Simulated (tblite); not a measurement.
## Geometry relaxation, with input and output: C6H10OS2Si (part 1 of 3)

- system: C6H10OS2Si, SMILES CS[SiH2]SCc1ccco1
- method: GFN2-xTB geometry optimisation, gas phase (tblite 0.8.0)

It belongs to a series of runs on one base structure; here: H on C replaced by 2-furyl.

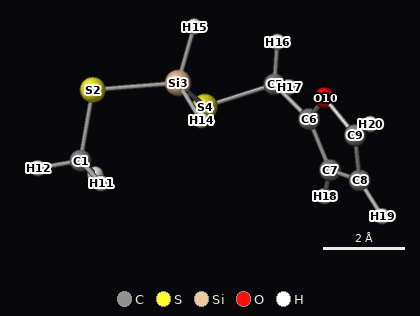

The structure as given in the input (ball-and-stick view, seen at a tilt; atoms are numbered from 1 in the order of the input). Bond lengths as drawn: C–C 1.37 to 1.49 Å, C–H 1.08 to 1.10 Å, C–O 1.35 to 1.37 Å, C–S 1.80 to 1.82 Å, H–Si 1.48 to 1.49 Å and S–Si 2.13 to 2.14 Å.

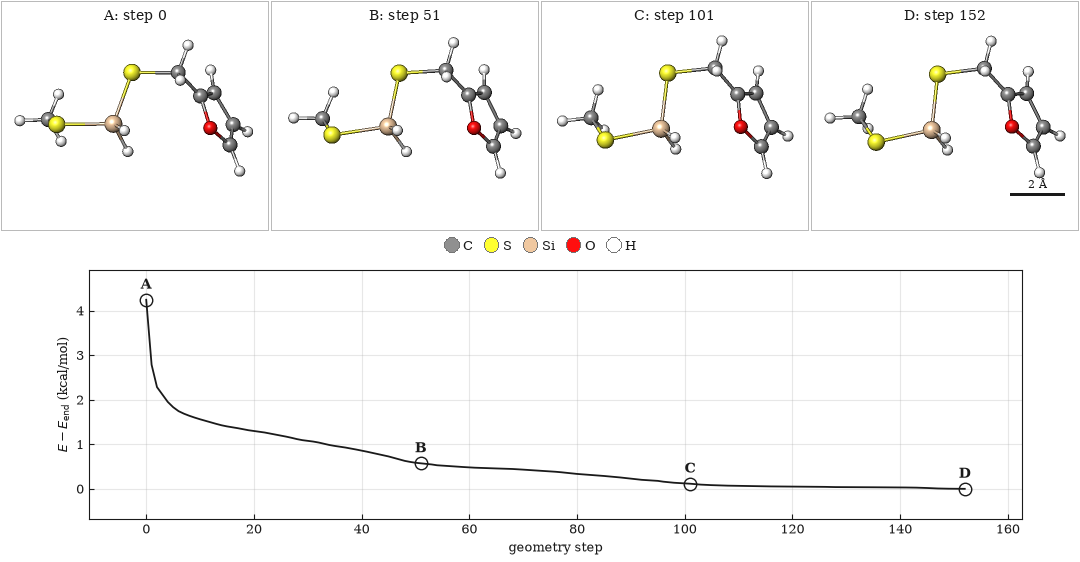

Frames of the relaxation (ball-and-stick view, seen at a tilt) above the curves, on which the letters mark them (steps are counted from 0).

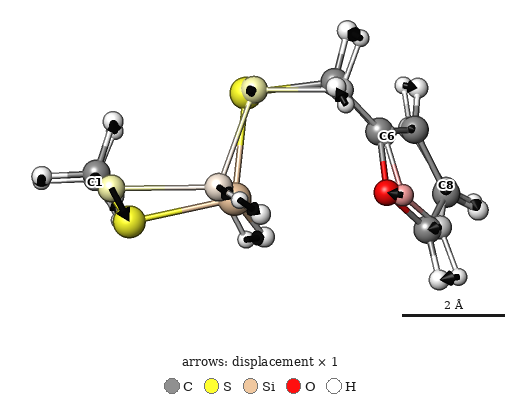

Start (faint) and end (solid) with the displacements as black arrows, at true length (ball-and-stick view, seen at a tilt). The two geometries are laid on each other by the best rigid fit. S2 moves most after the best rigid fit: 0.76 Å. By element the largest moves are S 0.76 Å, H 0.69 Å, Si 0.55 Å, C 0.32 Å, O 0.32 Å. Among the contacts that change: Si3–H15 1.485 → 1.448 Å, Si3–H14 1.489 → 1.458 Å, S4–C5 1.818 → 1.842 Å, C1–S2 1.799 → 1.822 Å. Among the angles that change: S2–Si3–H15 110.0° → 104.6°, H14–Si3–H15 111.3° → 115.8°, Si3–S4–C5 103.0° → 99.3°. The energy falls by 4.24 kcal/mol in 152 geometry steps. Largest force component: 0.93 eV/Å at the start, 0.007 eV/Å at the end. (Atoms are counted from 1 in the order of the input.)

The input that produced these results follows, with the program's output.

## The input
```
{"job": {"kind": "relax", "xc": "GFN2-xTB", "basis": "xTB"}, "charge": 0, "multiplicity": 1}
C      3.885800     1.117400     0.166600
S      3.309100     0.747200     1.830200
Si     1.231200     0.346400     1.585200
S      1.021400    -1.417100     0.389800
C     -0.735800    -1.839600     0.587200
C     -1.614700    -0.896400    -0.163800
C     -1.920000    -0.733300    -1.500000
C     -2.818200     0.355200    -1.564700
C     -3.004400     0.779600    -0.276000
O     -2.280800     0.031400     0.589600
H      3.326200     1.970600    -0.246600
H      4.935700     1.375200     0.199500
H      3.749400     0.257900    -0.481700
H      0.616200     1.500600     0.873200
H      0.595900     0.129400     2.909400
H     -1.007600    -1.876200     1.653000
H     -0.879000    -2.844600     0.184500
H     -1.536800    -1.336100    -2.313700
H     -3.285300     0.771400    -2.447300
H     -3.593500     1.571800     0.178400
```

The first line tells a small driver script what to run in tblite; the rest is the geometry in Å.

Launched with:
```bash
OMP_NUM_THREADS=1 python <driver script> task.json out
```

## The program's output
```
step      E/eV     max force
  0    -823.52365    0.957
  1    -823.58692    0.443
  2    -823.60867    0.270
  3    -823.61592    0.240
  4    -823.62308    0.242
  5    -823.62821    0.172
  6    -823.63206    0.138
  7    -823.63454    0.148
  8    -823.63658    0.119
  9    -823.63836    0.095
 10    -823.63999    0.084
 11    -823.64150    0.102
 12    -823.64297    0.100
 13    -823.64447    0.084
 14    -823.64584    0.075
 15    -823.64692    0.070
 16    -823.64778    0.062
 17    -823.64866    0.079
 18    -823.64967    0.089
 19    -823.65066    0.074
 20    -823.65143    0.062
 21    -823.65210    0.065
 22    -823.65287    0.059
 23    -823.65386    0.074
 24    -823.65494    0.076
 25    -823.65593    0.073
 26    -823.65690    0.083
 27    -823.65804    0.084
 28    -823.65930    0.093
 29    -823.66031    0.078
 30    -823.66101    0.058
 31    -823.66167    0.099
 32    -823.66260    0.136
 33    -823.66382    0.137
 34    -823.66501    0.089
 35    -823.66593    0.063
 36    -823.66670    0.069
 37    -823.66751    0.071
 38    -823.66846    0.068
 39    -823.66945    0.071
 40    -823.67047    0.072
 41    -823.67156    0.074
 42    -823.67271    0.088
 43    -823.67383    0.080
 44    -823.67493    0.100
 45    -823.67616    0.099
 46    -823.67763    0.097
 47    -823.67918    0.087
 48    -823.68047    0.070
 49    -823.68148    0.068
 50    -823.68231    0.084
 51    -823.68289    0.074
 52    -823.68346    0.064
 53    -823.68395    0.054
 54    -823.68475    0.054
 55    -823.68512    0.058
 56    -823.68557    0.042
 57    -823.68585    0.041
 58    -823.68617    0.042
 59    -823.68651    0.054
 60    -823.68685    0.054
 61    -823.68711    0.034
 62    -823.68732    0.034
 63    -823.68751    0.037
 64    -823.68770    0.036
 65    -823.68785    0.031
 66    -823.68799    0.032
 67    -823.68815    0.030
 68    -823.68837    0.055
 69    -823.68866    0.067
 70    -823.68900    0.057
 71    -823.68937    0.049
 72    -823.68973    0.046
 73    -823.69007    0.045
 74    -823.69039    0.053
 75    -823.69071    0.057
 76    -823.69107    0.063
 77    -823.69153    0.056
 78    -823.69210    0.059
 79    -823.69269    0.059
 80    -823.69318    0.044
 81    -823.69357    0.041
 82    -823.69397    0.045
 83    -823.69436    0.059
 84    -823.69478    0.056
 85    -823.69517    0.042
 86    -823.69563    0.047
 87    -823.69601    0.053
 88    -823.69661    0.051
 89    -823.69720    0.060
 90    -823.69783    0.056
 91    -823.69841    0.044
 92    -823.69892    0.043
 93    -823.69927    0.050
 94    -823.69959    0.049
 95    -823.69994    0.044
 96    -823.70072    0.045
 97    -823.70123    0.052
 98    -823.70177    0.054
 99    -823.70208    0.053
100    -823.70238    0.049
101    -823.70271    0.041
102    -823.70320    0.043
103    -823.70359    0.040
104    -823.70388    0.039
105    -823.70409    0.035
106    -823.70428    0.027
107    -823.70445    0.031
108    -823.70460    0.024
109    -823.70470    0.022
110    -823.70479    0.023
111    -823.70489    0.028
112    -823.70501    0.030
113    -823.70513    0.024
114    -823.70522    0.019
115    -823.70528    0.017
116    -823.70533    0.019
117    -823.70537    0.015
118    -823.70540    0.011
119    -823.70542    0.010
120    -823.70545    0.017
121    -823.70549    0.023
122    -823.70553    0.022
123    -823.70558    0.017
124    -823.70562    0.022
125    -823.70569    0.027
126    -823.70578    0.029
127    -823.70590    0.030
128    -823.70599    0.020
129    -823.70603    0.012
130    -823.70605    0.010
131    -823.70606    0.011
132    -823.70608    0.011
133    -823.70611    0.012
134    -823.70614    0.012
135    -823.70617    0.013
136    -823.70619    0.012
137    -823.70621    0.011
138    -823.70624    0.013
139    -823.70627    0.020
140    -823.70632    0.025
141    -823.70638    0.024
142    -823.70644    0.018
143    -823.70653    0.027
144    -823.70667    0.042
145    -823.70688    0.049
146    -823.70712    0.041
147    -823.70734    0.029
148    -823.70748    0.025
149    -823.70757    0.022
150    -823.70764    0.018
151    -823.70766    0.023
152    -823.70769    0.008
```

## Trajectory as extended XYZ (Å, eV, eV/Å), 25 of the 153 frames kept, from step=0 to step=152
```
20
Properties=species:S:1:pos:R:3:forces:R:3 step=0 energy=-823.52365
C     3.8858    1.1174    0.1666   -0.3860   0.3820  -0.7880
S     3.3091    0.7472    1.8302    0.1390  -0.0020   0.5840
Si    1.2312    0.3464    1.5852   -0.7530   0.3560   0.0870
S     1.0214   -1.4171    0.3898    0.3010  -0.1680  -0.0500
C    -0.7358   -1.8396    0.5872   -0.7960  -0.0780  -0.1220
C    -1.6147   -0.8964   -0.1638   -0.2910   0.2780   0.2040
C    -1.9200   -0.7333   -1.5000    0.3620  -0.3360   0.6330
C    -2.8182    0.3552   -1.5647   -0.3040   0.3560   0.2440
C    -3.0044    0.7796   -0.2760    0.0260   0.0240   0.1500
O    -2.2808    0.0314    0.5896    0.1250  -0.1390  -0.9340
H     3.3262    1.9706   -0.2466    0.1660  -0.2720   0.1940
H     4.9357    1.3752    0.1995    0.0950  -0.0160   0.2210
H     3.7494    0.2579   -0.4817   -0.0280  -0.1080   0.0230
H     0.6162    1.5006    0.8732    0.2030  -0.4010   0.2260
H     0.5959    0.1294    2.9094    0.4160   0.0730  -0.5300
H    -1.0076   -1.8762    1.6530    0.1680   0.2600  -0.3200
H    -0.8790   -2.8446    0.1845    0.3050   0.0100  -0.0650
H    -1.5368   -1.3361   -2.3137   -0.1590   0.2760   0.3010
H    -3.2853    0.7714   -2.4473    0.1980  -0.1600   0.2920
H    -3.5935    1.5718    0.1784    0.2140  -0.3360  -0.3510
20
Properties=species:S:1:pos:R:3:forces:R:3 step=6 energy=-823.63206
C     3.8692    1.1188    0.1513   -0.0530   0.0210  -0.0140
S     3.2988    0.7564    1.8484    0.0060   0.0320   0.0050
Si    1.2159    0.3505    1.5673   -0.0500   0.0190  -0.0310
S     1.0266   -1.4310    0.3948    0.0750  -0.0640  -0.0960
C    -0.7616   -1.8452    0.5688    0.0500   0.0080   0.0480
C    -1.6310   -0.8946   -0.1483    0.0540   0.0060   0.0090
C    -1.9215   -0.7344   -1.4728    0.0080  -0.0450   0.0490
C    -2.8184    0.3547   -1.5519   -0.0260   0.0580   0.0540
C    -2.9966    0.7814   -0.2746   -0.0260   0.0780   0.0710
O    -2.2759    0.0416    0.5840   -0.0040  -0.0480  -0.0470
H     3.3192    1.9710   -0.2425    0.0150  -0.0870   0.0180
H     4.9243    1.3684    0.2260   -0.0680  -0.0360   0.0360
H     3.7388    0.2437   -0.4803   -0.0360   0.0410   0.0660
H     0.6196    1.4852    0.8763   -0.0280  -0.0040  -0.0560
H     0.6367    0.1317    2.8795    0.0840  -0.0130  -0.0050
H    -0.9971   -1.8403    1.6313    0.0000  -0.0340   0.0080
H    -0.8451   -2.8536    0.1649    0.0130   0.0520  -0.0010
H    -1.5473   -1.3156   -2.2865    0.0440  -0.0880  -0.0500
H    -3.2687    0.7588   -2.4327   -0.0120   0.0180  -0.0590
H    -3.5909    1.5630    0.1496   -0.0470   0.0860  -0.0050
20
Properties=species:S:1:pos:R:3:forces:R:3 step=13 energy=-823.64447
C     3.8500    1.1145    0.1639   -0.0210   0.0070  -0.0120
S     3.2769    0.7755    1.8618    0.0050   0.0460  -0.0440
Si    1.2090    0.3465    1.5383    0.0170   0.0150   0.0250
S     1.0477   -1.4407    0.3686   -0.0790   0.0240  -0.0010
C    -0.7454   -1.8359    0.5690    0.0080  -0.0210  -0.0010
C    -1.6235   -0.8854   -0.1426    0.0080   0.0010   0.0720
C    -1.9228   -0.7344   -1.4660    0.0460  -0.0210   0.0450
C    -2.8172    0.3579   -1.5452   -0.0150   0.0200   0.0060
C    -2.9974    0.7918   -0.2698    0.0220  -0.0040   0.0100
O    -2.2755    0.0489    0.5882    0.0410   0.0220   0.0100
H     3.3042    1.9618   -0.2448    0.0350  -0.0460   0.0380
H     4.9057    1.3546    0.2453   -0.0380  -0.0080  -0.0300
H     3.7120    0.2345   -0.4585   -0.0080   0.0120   0.0630
H     0.6024    1.4747    0.8435   -0.0260  -0.0370  -0.0320
H     0.6842    0.1210    2.8699   -0.0360  -0.0280  -0.0050
H    -0.9799   -1.8473    1.6330    0.0660   0.0270  -0.0310
H    -0.8336   -2.8402    0.1591   -0.0190  -0.0060  -0.0250
H    -1.5478   -1.3280   -2.2730    0.0030  -0.0100  -0.0270
H    -3.2610    0.7585   -2.4305   -0.0420   0.0320  -0.0650
H    -3.5932    1.5825    0.1424    0.0320  -0.0250   0.0040
20
Properties=species:S:1:pos:R:3:forces:R:3 step=19 energy=-823.65066
C     3.8365    1.1103    0.1724    0.0000   0.0020   0.0040
S     3.2629    0.8094    1.8715   -0.0610   0.0130   0.0400
Si    1.2034    0.3496    1.5311    0.0370  -0.0560  -0.0190
S     1.0484   -1.4321    0.3436    0.0400   0.0170   0.0090
C    -0.7368   -1.8356    0.5671    0.0330   0.0330  -0.0230
C    -1.6153   -0.8776   -0.1330   -0.0230  -0.0030  -0.0150
C    -1.9173   -0.7338   -1.4569   -0.0250   0.0090  -0.0150
C    -2.8134    0.3599   -1.5436    0.0170   0.0010   0.0250
C    -2.9857    0.8001   -0.2685    0.0170   0.0110   0.0030
O    -2.2595    0.0641    0.5930    0.0030   0.0090  -0.0060
H     3.2967    1.9541   -0.2431   -0.0170   0.0150  -0.0470
H     4.8924    1.3445    0.2404    0.0400  -0.0040  -0.0110
H     3.6871    0.2182   -0.4258   -0.0130  -0.0220  -0.0170
H     0.5772    1.4482    0.8084   -0.0190   0.0120   0.0160
H     0.6909    0.0998    2.8621   -0.0650  -0.0070   0.0020
H    -0.9412   -1.8471    1.6360   -0.0230  -0.0070  -0.0260
H    -0.8391   -2.8346    0.1463    0.0130   0.0010   0.0290
H    -1.5485   -1.3353   -2.2625   -0.0020   0.0100   0.0070
H    -3.2625    0.7592   -2.4314    0.0240  -0.0340   0.0510
H    -3.5814    1.5895    0.1457    0.0260   0.0000  -0.0050
20
Properties=species:S:1:pos:R:3:forces:R:3 step=25 energy=-823.65593
C     3.8237    1.1075    0.1781   -0.0160  -0.0130  -0.0130
S     3.2356    0.8569    1.8849    0.0110   0.0120  -0.0330
Si    1.1954    0.3386    1.5259   -0.0310   0.0320   0.0010
S     1.0669   -1.4282    0.3197    0.0070  -0.0260   0.0070
C    -0.7162   -1.8278    0.5568   -0.0190  -0.0420   0.0370
C    -1.6076   -0.8741   -0.1285    0.0660   0.0190  -0.0250
C    -1.9183   -0.7358   -1.4499    0.0150   0.0230  -0.0170
C    -2.8048    0.3637   -1.5323   -0.0200  -0.0120  -0.0220
C    -2.9630    0.8140   -0.2595   -0.0180  -0.0190  -0.0090
O    -2.2365    0.0762    0.6000    0.0140  -0.0080  -0.0150
H     3.2911    1.9436   -0.2634    0.0050   0.0110  -0.0200
H     4.8848    1.3289    0.2304   -0.0320  -0.0080   0.0440
H     3.6603    0.2017   -0.3964   -0.0030  -0.0220  -0.0010
H     0.5478    1.4220    0.7972   -0.0100   0.0250   0.0250
H     0.6525    0.0772    2.8445   -0.0150  -0.0070  -0.0200
H    -0.9174   -1.8429    1.6243    0.0120   0.0120   0.0700
H    -0.8302   -2.8283    0.1459    0.0400  -0.0300  -0.0370
H    -1.5507   -1.3378   -2.2554   -0.0270  -0.0030   0.0060
H    -3.2605    0.7499   -2.4199   -0.0140   0.0370   0.0000
H    -3.5581    1.6053    0.1502    0.0360   0.0190   0.0230
```

Timing: the GFN2-xTB geometry optimisation behind this (20 atoms in its input) needed 3.2 s on one thread of Arm Neoverse N1, with a peak memory of 0.18 GiB. The host was shared with other jobs, which can slow a run.
